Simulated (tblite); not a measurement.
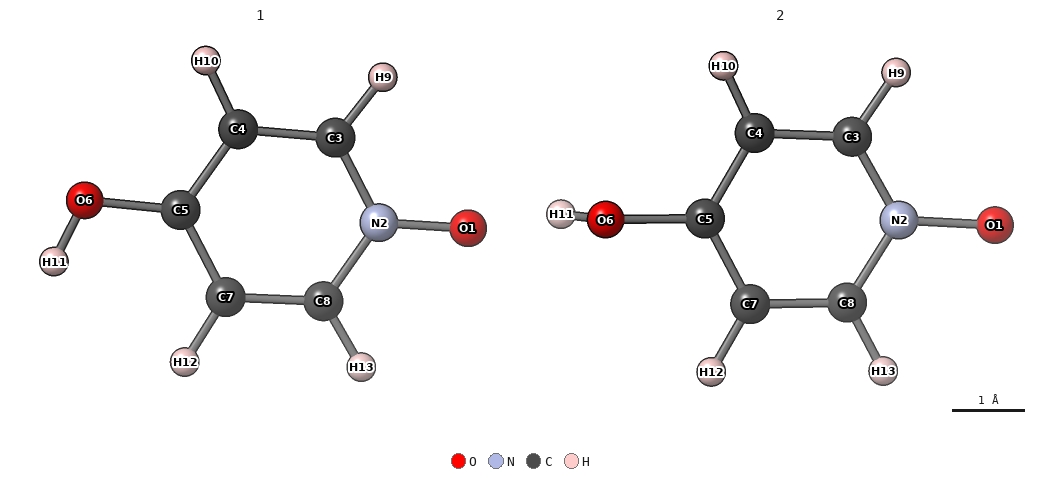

Two geometries of C$_{5}$H$_{5}$NO$_{2}$, drawn at one scale. One is the start of a relaxation, the other its converged end. The picture is a ball-and-stick view, seen face on.

Theory: GFN2-xTB geometry optimisation, gas phase (tblite 0.8.0). 

Which one is relaxed?

Answer. Structure 1 is the relaxed one. The largest move after the best rigid fit is that of H11, 0.85 Å. By element the largest moves are H 0.85 Å, O 0.35 Å, C 0.18 Å, N 0.05 Å. Among the contacts that change: O1–N2 1.365 → 1.257 Å, O6–H11 1.033 → 0.965 Å, C5–O6 1.407 → 1.353 Å, C4–H10 1.052 → 1.077 Å. Bond angles that change, for instance: C5–O6–H11 119.0° → 110.4°, C5–C4–H10 124.9° → 119.6°, O6–C5–C7 118.1° → 123.4°. Groups turn about C5–O6 by about 90°. Over 61 geometry steps the energy falls by 77.7 kJ/mol. Cost: 0.5 s on 1 thread of Arm Neoverse N1 (shared host).
